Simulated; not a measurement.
## linear Ag chain: one bond drawn out

How fast does the current decay across a gap in a linear Ag chain?

Method: DFT PBEsol, plane waves, PAW; relaxation of a chain's period, in the first sound run; inputs show where later runs differ.

## (1) The starting structure

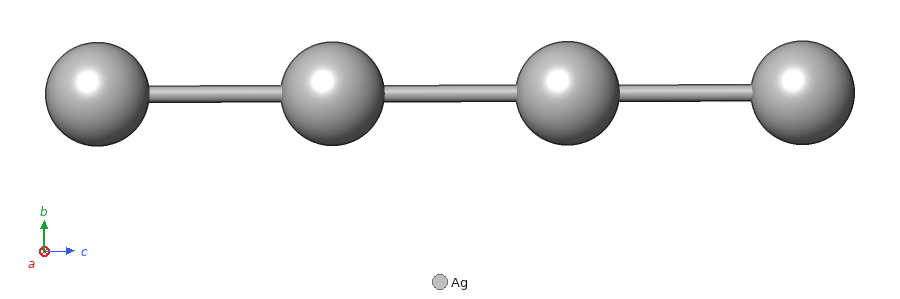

Start, viewed from the side, with the c axis across the page; silver light grey. 1×1×3 cells are drawn. Some periodic images of atoms are drawn too.

The cell holds 1 atom: 1 Ag. Cell: a = 7.500 Å, b = 7.500 Å, c = 2.697 Å, α = 90.0°, β = 90.0°, γ = 90.0°. Vacuum lies along a and b. The structure's axis is c.

## (2) The relaxed wire

Band widths follow the bond lengths, so the chain is relaxed first. The atoms and the third cell vector are free; the box across stays fixed as vacuum. Moments are seeded so that a magnetic state can form if it lies lower. A Fermi-Dirac smearing is set since the result may be a metal. The pressure printed is a third of the stress's trace over the whole box, vacuum included; only the stress along the axis is relaxed.

The input, input.yaml:

```yaml
crystal:
  lattice:
    - [7.5, 0.0, 0.0]
    - [0.0, 7.5, 0.0]
    - [0.0, 0.0, 2.697]
  atoms:
    - { symbol: Ag, position: [0.5, 0.5, 0.0], spin: 0.5 }
magnetization:
  spin_polarized: true
kpoints:
  mp_grid: { grid: [1, 1, 30] }
scf:
  occupations: { method: fermi_dirac, width: 0.05 }
hamiltonian:
  xc: pbesol
relax:
  cell: { fix: [a, b, alpha, beta, gamma] }
  max_steps: 60
```

The run is started by

```console
$ dft run input.yaml --threads 4 --pin off --max-ram 8192MiB --backend cpu --events-out ev --progress --plain --runs-dir out
```

Numbers of over 12 decimals in the logs are rounded to 6 here.

Output:

```text
Engine: dft, aarch64-unknown-linux-gnu
Pseudopotentials: kind: paw
Pseudopotential: Ag, paw, valence charge 19, recommended cutoff 420 eV (normal), Ag.paw
Functional definition: PBEsol
  exchange = pbesol_x
  correlation = pbesol_c
Crystal: 1 atoms, lattice volume = 151.706 Å³
Basis set: ecut = 420 eV, 3017 PW (Γ), exchange–correlation on 108×108×40 points (8 copies of the dense FFT grid, shifted against one another)
Bands: 14, of which v1, the nominal top of the filled ones, is band 10 counted from 1 (9 counted from 0)
Symmetry: 16 space group operations
Space group: P4/mmm (ITA 123), of the structure as read, at distance tolerance 5.3e-5 Å
Magnetic group: BNS 123.339 (UNI 999), of the structure as read, at distance tolerance 5.3e-5 Å
k-points: 16 of 30
Non-local potential: Ag, projectors of the file, l = 0: 3, l = 1: 2, l = 2: 2, l = 3: 1
PAW form: soft (Blöchl's): semilocal exchange-correlation on the pseudo side does not see the compensation charge
PAW frozen core: Ag, regenerated for the run's functional, and the local potential with it (the file was generated under x = pbe(κ = 0.804, μ = 0.219515), c = pbe(β = 0.066725))
PAW one-centre angular grid: Ag, 590 points (default); XC on 64 Gauss nodes
Initial density: superposition of atomic densities (neutral atoms: chi_scale 0, normalization atom)
Starting moments: Σ|m| = 0.5 μB on 1 of 1 site
Initial wavefunctions: pseudopotential atomic-orbital guess
Functional: x = pbesol(κ = 0.804, μ = 0.123457), c = pbesol(β = 0.046)
iter 1 solved again at ethr=5.35e-4 eV; its pass at ethr=3.10e-3 eV (dr2=1.02e-1 eV) is discarded
SCF iter   1: F=—  HF=-7520.466864 eV  |F-HF|=—  |Δ(HF+E_count)|=         —  Δρ=1.51e-2 (↑1.51e-2 ↓8.20e-3)  dr2=1.05e-1  dr2_m=1.80e-1  M=0.014 μB ∫|m|=0.034 μB  β_m=0.30  ethr=5.35e-4  ⟨swp⟩=1.0  Hψ=2890  notcnv=0
preconditioner: auto → Resta (q_TF=auto, 1.930 Å⁻¹)  ε∞=2.6  [insulator: Δε(μ)=0.199 eV  Ē_g=7.929 eV  σ=0.050 eV  W_gap=0.76  n_scr=20 (ndim 8)  ℏωp=10.0 eV  f_vac=0.721  D(μ)=0.32/eV (n_scr^D=0)  ε∞_Penn≈2.6  vacuum switching on, ρ_ref=4.6e-3 e/Å³]
spin=Collinear: Resta preconditioning applied to the charge; magnetization (m = ρ↑ − ρ↓) channel mixes plain (no charge-response kernel on spin).
SCF iter   2: F=—  HF=-7520.463897 eV  |F-HF|=—  |Δ(HF+E_count)|=   2.97e-3  Δρ=9.29e-3 (↑9.29e-3 ↓7.39e-3)  dr2=1.70e-2  dr2_m=9.32e-2  M=0.009 μB ∫|m|=0.026 μB  β_m=0.30  ethr=5.35e-4  ⟨swp⟩=2.7  Hψ=723  notcnv=0
SCF iter   3: F=—  HF=-7520.471733 eV  |F-HF|=—  |Δ(HF+E_count)|=   7.84e-3  Δρ=6.07e-3 (↑5.84e-3 ↓6.07e-3)  dr2=3.31e-3  dr2_m=4.82e-2  M=0.005 μB ∫|m|=0.020 μB  β_m=0.30  ethr=8.93e-5  ⟨swp⟩=2.1  Hψ=814  notcnv=0
SCF iter   4: F=—  HF=-7520.476923 eV  |F-HF|=—  |Δ(HF+E_count)|=   5.19e-3  Δρ=4.25e-3 (↑4.22e-3 ↓4.25e-3)  dr2=1.25e-4  dr2_m=2.49e-2  M=0.003 μB ∫|m|=0.015 μB  β_m=0.30  ethr=1.74e-5  ⟨swp⟩=3.0  Hψ=746  notcnv=0
SCF iter   5: F=—  HF=-7520.479525 eV  |F-HF|=—  |Δ(HF+E_count)|=   2.60e-3  Δρ=3.06e-3 (↑3.06e-3 ↓3.03e-3)  dr2=6.05e-5  dr2_m=1.29e-2  M=0.002 μB ∫|m|=0.011 μB  β_m=0.30  ethr=6.58e-7  ⟨swp⟩=2.2  Hψ=657  notcnv=0
SCF iter   6: F=—  HF=-7520.480864 eV  |F-HF|=—  |Δ(HF+E_count)|=   1.34e-3  Δρ=2.19e-3 (↑2.19e-3 ↓2.19e-3)  dr2=1.51e-6  dr2_m=6.67e-3  M=0.001 μB ∫|m|=0.009 μB  β_m=0.30  ethr=3.19e-7  ⟨swp⟩=2.0  Hψ=792  notcnv=0
SCF iter   7: F=—  HF=-7520.481543 eV  |F-HF|=—  |Δ(HF+E_count)|=   6.79e-4  Δρ=1.58e-3 (↑1.58e-3 ↓1.58e-3)  dr2=6.81e-7  dr2_m=3.46e-3  M=0.001 μB ∫|m|=0.006 μB  β_m=0.30  ethr=7.94e-9  ⟨swp⟩=3.2  Hψ=890  notcnv=0
Mixer restart at iter 7: flushing history
spin-set hold released at iteration 7 (site moments contracting): the magnetisation degrees of freedom join the quasi-Newton model from the next iteration; the mixer history was flushed
SCF iter   8: F=—  HF=-7520.481891 eV  |F-HF|=—  |Δ(HF+E_count)|=   3.49e-4  Δρ=1.14e-3 (↑1.14e-3 ↓1.14e-3)  dr2=3.89e-7  dr2_m=1.80e-3  M=0.001 μB ∫|m|=0.005 μB  β_m=0.65  ethr=3.58e-9  ⟨swp⟩=3.2  Hψ=957  notcnv=0
SCF iter   9: F=—  HF=-7520.482262 eV  |F-HF|=—  |Δ(HF+E_count)|=   3.71e-4  Δρ=1.48e-5 (↑1.35e-5 ↓1.48e-5)  dr2=1.85e-8  dr2_m=2.76e-7  M=-0.000 μB ∫|m|=0.000 μB  β_m=0.82  ethr=2.05e-9  ⟨swp⟩=3.0  Hψ=932  notcnv=0
SCF iter  10: F=—  HF=-7520.482256 eV  |F-HF|=—  |Δ(HF+E_count)|=   6.24e-6  Δρ=6.11e-6 (↑6.11e-6 ↓3.93e-6)  dr2=9.28e-9  dr2_m=3.41e-8  M=-0.000 μB ∫|m|=0.000 μB  β_m=0.91  ethr=9.72e-11  ⟨swp⟩=4.0  Hψ=1338  notcnv=0
SCF iter  11: F=—  HF=-7520.482256 eV  |F-HF|=—  |Δ(HF+E_count)|=   7.94e-8  Δρ=2.88e-6 (↑2.02e-6 ↓2.88e-6)  dr2=2.96e-8  dr2_m=4.02e-10  M=-0.000 μB ∫|m|=0.000 μB  β_m=0.69  ethr=4.89e-11  ⟨swp⟩=3.5  Hψ=1268  notcnv=0
SCF iter  12: F=—  HF=-7520.482256 eV  |F-HF|=—  |Δ(HF+E_count)|=   8.65e-9  Δρ=2.54e-7 (↑2.54e-7 ↓1.73e-7)  dr2=5.70e-11  dr2_m=5.70e-11  M=-0.000 μB ∫|m|=0.000 μB  β_m=0.85  ethr=4.89e-11  ⟨swp⟩=3.3  Hψ=1215  notcnv=0
SCF iter  13: F=-7520.482256 eV  HF=-7520.482256 eV  |F-HF|=5.46e-12  |Δ(HF+E_count)|=  1.80e-10  Δρ=1.47e-8 (↑1.47e-8 ↓1.33e-8)  dr2=1.61e-12  dr2_m=2.31e-14  M=-0.000 μB ∫|m|=0.000 μB  ethr=1.00e-12  ⟨swp⟩=2.1  Hψ=883  notcnv=0
WARN: the starting moments were not kept: the SCF closed with an absolute magnetisation of 1.6e-7 μB, where they sum to 0.5 μB in size (1 site). That is at most 0.1 of that sum. Measured as dr2_m measures the in/out step, that magnetisation stands 7.0e-15 eV from none, at or under the dr2_threshold of 1.0e-7 eV: it is no larger than a step whose dr2_m would equal this threshold. The system may hold no moment; this SC [...]
SCF 1 converged in 13 iterations: F = -7520.482256 eV  dr2 = 1.61e-12
  greatest PAW one-centre occupation: 1.001 electrons in one spin orbital (limit 2), on the Ag atom at site 0 (counted from 0), in its partial waves of l = 0
relax step   1: F+E_penalty+E_count = -7520.48225614 eV  Δ(F+E_penalty+E_count) = +0.000e0 eV  max|allowed force component| = 0.000e0 eV/Å  Δτ_max = 0.0000 Å  P = -0.478 GPa  Ω = 151.706 Å³  fix = [a, b, alpha, beta, gamma]  reactions: a -0.128, b -0.128 GPa  (13 SCF iters, dr2 threshold 1.00e-7 eV, accepted)
Crystal: 1 atoms, lattice volume = 148.599 Å³
Basis set: ecut = 420 eV, 2929 PW (Γ), exchange–correlation on 108×108×40 points (8 copies of the dense FFT grid, shifted against one another)
Initial density: handed on by an earlier stage of this run
Starting moments: Σ|m| = 0.5 μB on 1 of 1 site; this step starts from the density that it was given
Initial wavefunctions: those handed on with the density
iter 1 solved again at ethr=1.57e-6 eV; its pass at ethr=3.10e-3 eV (dr2=2.98e-4 eV) is discarded
[...]
SCF iter   4: F=—  HF=-7520.505067 eV  |F-HF|=—  |Δ(HF+E_count)|=   6.45e-6  Δρ=7.50e-6 (↑7.50e-6 ↓5.50e-6)  dr2=3.59e-7  dr2_m=2.64e-8  M=0.000 μB ∫|m|=0.000 μB  β_m=0.81  ethr=5.00e-8  ⟨swp⟩=2.4  Hψ=710  notcnv=0
iter 5 did not close the SCF: its close was put off for a magnetic moment that had not settled (scf_convergence_deferred on its scf_iter line)
SCF iter   5: F=-7520.505068 eV  HF=-7520.505068 eV  |F-HF|=1.01e-8  |Δ(HF+E_count)|=   2.17e-7  Δρ=1.86e-6 (↑1.37e-6 ↓1.86e-6)  dr2=1.53e-8  dr2_m=4.21e-10  M=-0.000 μB ∫|m|=0.000 μB  β_m=0.90  ethr=5.26e-10  ⟨swp⟩=4.0  Hψ=1335  notcnv=0
iter 6 did not close the SCF: its close was put off for a magnetic moment that had not settled (scf_convergence_deferred on its scf_iter line)
SCF iter   6: F=-7520.505068 eV  HF=-7520.505068 eV  |F-HF|=1.79e-10  |Δ(HF+E_count)|=   1.37e-8  Δρ=2.50e-7 (↑2.50e-7 ↓1.54e-7)  dr2=1.26e-10  dr2_m=2.39e-11  M=-0.000 μB ∫|m|=0.000 μB  β_m=0.95  ethr=8.05e-11  ⟨swp⟩=2.0  Hψ=1253  notcnv=0
SCF iter   7: F=-7520.505068 eV  HF=-7520.505068 eV  |F-HF|=9.09e-12  |Δ(HF+E_count)|=  2.39e-10  Δρ=2.72e-8 (↑2.01e-8 ↓2.72e-8)  dr2=1.14e-12  dr2_m=3.85e-13  M=-0.000 μB ∫|m|=0.000 μB  ethr=1.00e-12  ⟨swp⟩=1.0  Hψ=1197  notcnv=0
the starting moments were not kept: the SCF closed with an absolute magnetisation of 2.2e-7 μB, where they sum to 0.5 μB in size (1 site). That is at most 0.1 of that sum. Measured as dr2_m measures the in/out step, that magnetisation stands 1.5e-14 eV from none, at or under the dr2_threshold of 1.0e-7 eV: it is no larger than a step whose dr2_m would equal this threshold.
SCF 3 converged in 7 iterations: F = -7520.505068 eV  dr2 = 1.14e-12
relax step   3: F+E_penalty+E_count = -7520.50506757 eV  Δ(F+E_penalty+E_count) = -5.010e-3 eV  max|allowed force component| = 0.000e0 eV/Å  Δτ_max = 0.0000 Å  P = -0.016 GPa  Ω = 145.144 Å³  energy of the carried Pulay correction = +2.547e-4 eV  fix = [a, b, alpha, beta, gamma]  reactions: a -0.129, b -0.129 GPa  (7 SCF iters, dr2 threshold 1.00e-7 eV, accepted)
[...]
relax step   4: F+E_penalty+E_count = -7520.50552797 eV  Δ(F+E_penalty+E_count) = -4.604e-4 eV  max|allowed force component| = 0.000e0 eV/Å  Δτ_max = 0.0000 Å  P = -0.094 GPa  Ω = 146.014 Å³  energy of the carried Pulay correction = +2.205e-4 eV  fix = [a, b, alpha, beta, gamma]  reactions: a -0.129, b -0.129 GPa  (6 SCF iters, dr2 threshold 1.00e-7 eV, accepted)
Basis set: ecut = 420 eV, 2857 PW (Γ), exchange–correlation on 108×108×36 points (8 copies of the dense FFT grid, shifted against one another)
Initial wavefunctions: pseudopotential atomic-orbital guess (no wavefunctions were taken with the density)
iter 1 solved again at ethr=2.69e-7 eV; its pass at ethr=3.10e-3 eV (dr2=5.10e-5 eV) is discarded
SCF iter   1: F=—  HF=-7520.505257 eV  |F-HF|=—  |Δ(HF+E_count)|=         —  Δρ=2.26e-5 (↑2.26e-5 ↓2.26e-5)  dr2=4.58e-7  dr2_m=1.24e-12  M=0.000 μB ∫|m|=0.000 μB  β_m=0.30  ethr=2.69e-7  ⟨swp⟩=3.0  Hψ=3522  notcnv=0
preconditioner: auto → Resta (q_TF=auto, 1.942 Å⁻¹)  ε∞=2.5  [insulator: Δε(μ)=0.345 eV  Ē_g=8.409 eV  σ=0.050 eV  W_gap=0.94  n_scr=20 (ndim 8)  ℏωp=10.2 eV  f_vac=0.732  D(μ)=0.16/eV (n_scr^D=0)  ε∞_Penn≈2.5  vacuum switching on, ρ_ref=5.1e-3 e/Å³]
spin=Collinear: Resta preconditioning applied to the charge; magnetization (m = ρ↑ − ρ↓) channel mixes plain (no charge-response kernel on spin).
SCF iter   2: F=—  HF=-7520.505257 eV  |F-HF|=—  |Δ(HF+E_count)|=   7.80e-7  Δρ=1.51e-5 (↑1.51e-5 ↓1.51e-5)  dr2=1.88e-7  dr2_m=7.14e-13  M=0.000 μB ∫|m|=0.000 μB  β_m=0.51  ethr=2.41e-9  ⟨swp⟩=2.8  Hψ=752  notcnv=0
SCF iter   3: F=—  HF=-7520.505258 eV  |F-HF|=—  |Δ(HF+E_count)|=   2.13e-7  Δρ=3.91e-6 (↑3.91e-6 ↓3.91e-6)  dr2=1.17e-8  dr2_m=6.76e-14  M=0.000 μB ∫|m|=0.000 μB  β_m=0.54  ethr=9.87e-10  ⟨swp⟩=2.6  Hψ=747  notcnv=0
SCF iter   4: F=—  HF=-7520.505258 eV  |F-HF|=—  |Δ(HF+E_count)|=   2.00e-8  Δρ=4.53e-7 (↑4.52e-7 ↓4.53e-7)  dr2=2.48e-10  dr2_m=6.06e-15  M=0.000 μB ∫|m|=0.000 μB  β_m=0.77  ethr=6.17e-11  ⟨swp⟩=2.0  Hψ=751  notcnv=0
SCF iter   5: F=-7520.505258 eV  HF=-7520.505258 eV  |F-HF|=2.73e-12  |Δ(HF+E_count)|=   1.31e-9  Δρ=2.67e-8 (↑2.67e-8 ↓2.66e-8)  dr2=2.11e-12  dr2_m=4.49e-16  M=0.000 μB ∫|m|=0.000 μB  ethr=1.00e-12  ⟨swp⟩=4.0  Hψ=2009  notcnv=0
the starting moments were not kept: the SCF closed with an absolute magnetisation of 3.5e-9 μB, where they sum to 0.5 μB in size (1 site). That is at most 0.1 of that sum. Measured as dr2_m measures the in/out step, that magnetisation stands 3.6e-18 eV from none, at or under the dr2_threshold of 1.0e-11 eV: it is no larger than a step whose dr2_m would equal this threshold.
SCF 5 converged in 5 iterations: F = -7520.505258 eV  dr2 = 2.11e-12
relax step   5: F+E_penalty+E_count = -7520.50525771 eV  Δ(F+E_penalty+E_count) = +2.703e-4 eV  max|allowed force component| = 0.000e0 eV/Å  Δτ_max = 0.0000 Å  P = -0.093 GPa  Ω = 146.014 Å³  fix = [a, b, alpha, beta, gamma]  reactions: a -0.128, b -0.128 GPa  stress off target by 2.18e-2 GPa on what of the cell is left free  SCF on the basis re-selected at this cell (its energy is not comparable with the rows above)  (5 SCF iters)
basis re-selected at this cell: Δ(F+E_penalty+E_count) = +2.703e-4 eV, ΔP = +0.001 GPa vs the last step (what re-selecting the basis moved, of the pressure what is left beyond the Pulay correction that the steps carried, after the strain that the cell walked since its last selection, with what the two solves' SCF thresholds leave and, on support functions, any second-order correction that the steps lacked; it is no measure of the basis error at this ecutwfc). The dense FFT grid was sized anew with the basis: this SCF ran on 54×54×18 points, the steps before it on 54×54×20, so part of this shift can come from that change (see relax.cell in the input reference). [rest of the remark cut]
SCF converged after 5 iterations
Magnetization: 0.0000 μB (9.5000 up, 9.5000 down)
Absolute magnetization: 0.0000 μB (∫|ρ↑−ρ↓|, with the PAW one-centre terms)
Spin contamination: 0.0000 ħ² per cell (⟨S²⟩ above its minimum at these occupations)
Per-site moments (μB) at R_I (Å): [(-3.210754441462245e-10, 1.070771)]
Free energy (F): -7520.505258 eV
Harris-Foulkes:  -7520.505258 eV  (|F-HF|=2.73e-12)
Internal energy: -7520.503416 eV  (E = F + TS)
E sigma→0 (E₀):  -7520.504337 eV
Entropy (-TS):   -0.001842 eV (-1.842 meV/atom)
Fermi energy:    -2.665563 eV
--- Per-component energies (eV) ---
  E_band       = -582.985283
  E_kinetic    = 528.643700
  E_local      = -6218.206772  (includes V_loc(G=0)·N_el)
  E_nonlocal   = 84.638242
  E_hartree    = 2834.395109
  E_xc         = -181.127396
  E_vxc        = -230.806063  (∫ρ·V_xc dr)
  E_paw        = -3837.313316  (= ΣΔE_a)
  E_vpaw       = -416.045019  (= ΣTr[D̂ρ^β])
  E_aug_tail   = 0.000296  (compensation charges beyond the density's cutoff)
  E_ewald      = -731.856018
  E_core_change = 0.322739  (= ΣΔE_core)
  E_smearing   = -0.001842  (= −TS)
  E_closure    = 0.000000  (closes the sum)
  Σ components = -7520.505258   (vs F -7520.505258, Δ=0.00e0)
--- Forces (eV/Å), atoms counted from 1 ---
  atom   1  Ag     0.00000000     0.00000000     0.00000000
  max |Σ_I F_I| component: 1.01e-28 eV/Å
--- Stress (GPa, compression-positive) ---
       -0.128194      -0.000000       0.000000
       -0.000000      -0.128194      -0.000000
        0.000000      -0.000000      -0.021792
  P = ⅓ Tr σ = -0.0927 GPa (-0.927 kbar)
--- Relaxed structure (4 steps of the walk, 4 accepted, 1 SCFs on fresh bases) ---
  F+E_penalty+E_count = -7520.50525771 eV   max|allowed force component| = 0.000e0 eV/Å   (the final SCF, on the basis selected at the relaxed cell)
  cell:  # Å, volume = 146.0143 Å³
    - [7.5, 0, 0]
    - [0, 7.5, 0]
    - [0, 0, 2.595809]
  atoms:
    - { symbol: Ag, position: [0.5, 0.5, 0.0] }
```

The job ended after 5.3 s (4 threads of Arm Neoverse V2, shared host; peak memory 0.4 GiB; 19 s of CPU time).

Step by step:

```tsv
step	energy less that of the first step (eV)	largest force component (eV/Å)	pressure (GPa)	volume (Å³)
1	0.0000	0.0000	-0.48	151.71
2	-0.0178	0.0000	-0.29	148.60
3	-0.0228	0.0000	-0.02	145.14
4	-0.0233	0.0000	-0.09	146.01
5*	-0.0230	0.0000	-0.09	146.01
```

Relaxation steps marked * repeat the geometry before them on a plane-wave basis chosen anew for their cell, so energy and pressure can jump there.

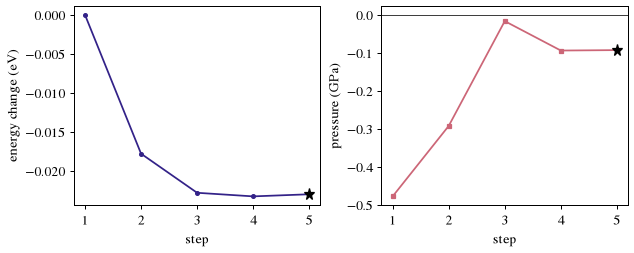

Energy and pressure along the relaxation. Stars mark steps on a basis chosen anew.

```tsv
cell as run	before	after	change
c (Å)	2.697	2.596	-3.8 %
```

The relaxed structure:

```cif
data_structure
_symmetry_space_group_name_H-M 'P 1'
_symmetry_Int_Tables_number 1
_cell_length_a 7.5000
_cell_length_b 7.5000
_cell_length_c 2.5958
_cell_angle_alpha 90.000
_cell_angle_beta 90.000
_cell_angle_gamma 90.000
_cell_volume 146.01
loop_
_atom_site_label
_atom_site_type_symbol
_atom_site_fract_x
_atom_site_fract_y
_atom_site_fract_z
_atom_site_occupancy
Ag1 Ag 0.50000 0.50000 0.00000 1
```

Numbers from this step:

- energy at zero smearing: -7520.5043 eV
- cell length along the wire: 2.596 Å

The cell's length comes to 2.596 Å with no moment.

(Part 1 of 4 ends here.)

[Logs are printed without paths, hosts, clocks, repeated set-up lines and the standing remarks that a program may print on its own settings, such as how far it seeks lower states.]

[Hosts, paths, dates, database ids (printed as entryN), source tags and the programs' standing remarks are cut or masked in the printed files.]
